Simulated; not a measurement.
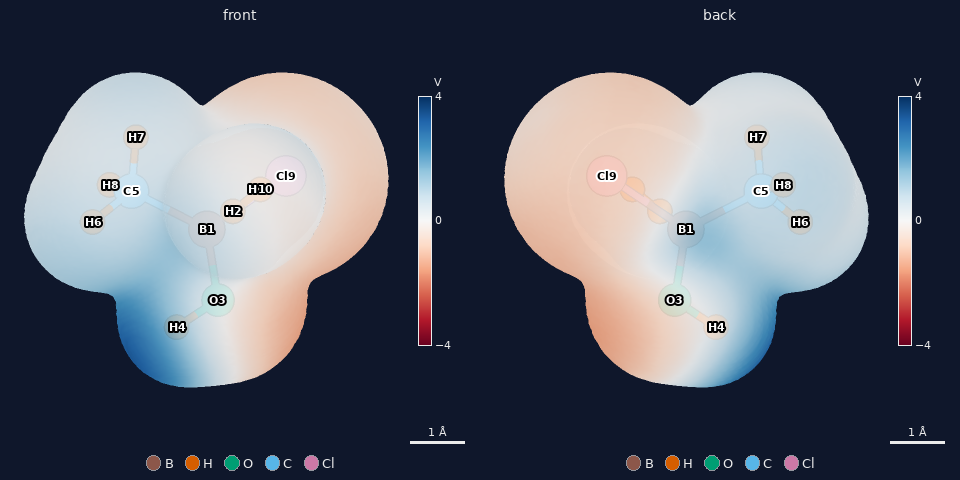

Figure. CH4BClO···H2. The molecular electrostatic potential painted on the density surface at 0.002 e/bohr³, seen from the front and from behind; the colour scale runs from red (negative) to blue (positive).

Not at a stationary point (largest force 1.6 eV/Å).

These are results of RHF/def2-SVP, not measurements.

```
atom    x (Å)    y (Å)    z (Å)
   B   0.1346   0.5557  -0.4113
   H  -0.1637  -0.0986   1.8799
   O   1.2681  -0.1472  -0.4964
   H   1.1551  -1.0420  -0.7769
   C  -1.2901   0.0336  -0.8291
   H  -1.3698  -1.0559  -0.7917
   H  -2.0782   0.4658  -0.2130
   H  -1.4841   0.3465  -1.8605
  Cl   0.3313   2.3090   0.0880
   H  -0.1281   0.6045   1.9701
```

> Where is the surface potential most negative and most positive?

The most negative region (about −1.5 V) lies over O3, the most positive (about +3.2 V) over H4. O3 is a likely acceptor of a hydrogen bond.

Time and hardware: the run behind this (10 atoms in its input) took 19 s of wall time on one thread of Arm Neoverse V2, with a peak memory of 0.16 GiB. The host was shared, and the program was a development build.
